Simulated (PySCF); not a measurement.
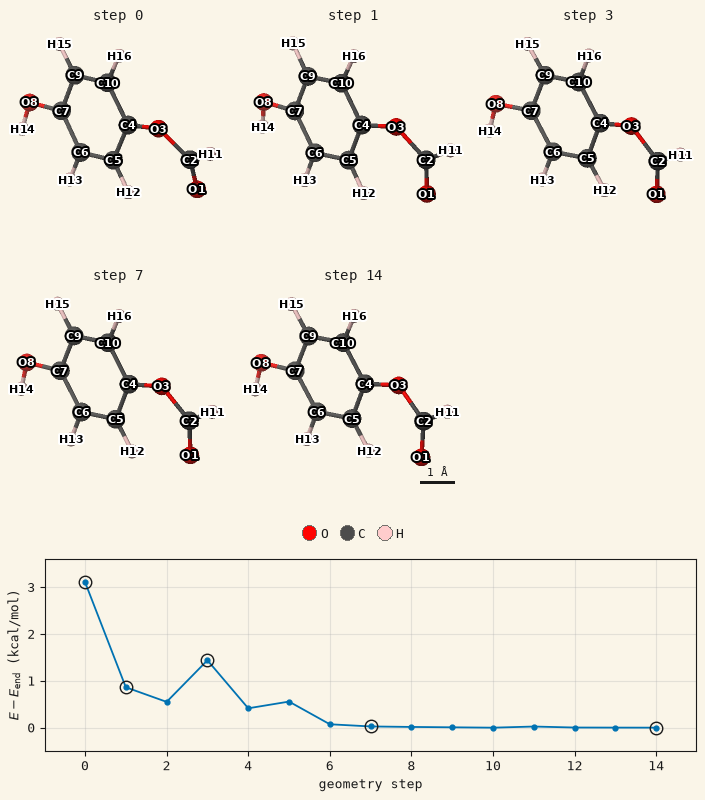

Frames of a relaxation of C7H6O3, marked on the history of the run. Style: ball-and-stick. Shown from a free direction.

The start comes from GFN2-xTB. Its atoms were then displaced at random by about 0.01 Å.

Computed with PySCF, PBE0-D3(BJ)/def2-SVP geometry optimisation, gas phase. 

Describe the path.

The largest move after the best rigid fit is that of O1, 0.54 Å. By element the largest moves are O 0.54 Å, H 0.24 Å, C 0.16 Å. Among the contacts that change: O3–C4 1.342 → 1.384 Å, C9–H15 1.058 → 1.091 Å, C4–C10 1.418 → 1.397 Å, C5–H12 1.066 → 1.087 Å. Bond angles that change, for instance: C7–O8–H14 112.0° → 109.4°, O3–C4–C10 116.4° → 114.1°, C5–C4–C10 118.1° → 120.2°. Among other motions, torsion angles change about O3–C4 by about 25°. Over 14 geometry steps the energy falls by 3.11 kcal/mol. The run took 3.4 min on 1 thread of Arm Neoverse V1, with other jobs on the host. From step 0 to 1: O1 moves most (0.26 Å), energy −2.25 kcal/mol. From step 1 to 3: H14 moves most (0.34 Å), energy +0.58 kcal/mol. From step 3 to 7: O1 moves most (0.12 Å), energy −1.41 kcal/mol. From step 7 to 14: O1 moves most (0.18 Å), energy −0.03 kcal/mol.

| step | E − E(0), kcal/mol |
| --- | --- |
| 0 | 0.00 |
| 1 | -2.25 |
| 2 | -2.56 |
| 3 | -1.67 |
| 4 | -2.70 |
| 5 | -2.55 |
| 6 | -3.04 |
| 7 | -3.08 |
| 8 | -3.10 |
| 9 | -3.10 |
| 10 | -3.11 |
| 11 | -3.09 |
| 12 | -3.11 |
| 13 | -3.11 |
| 14 | -3.11 |
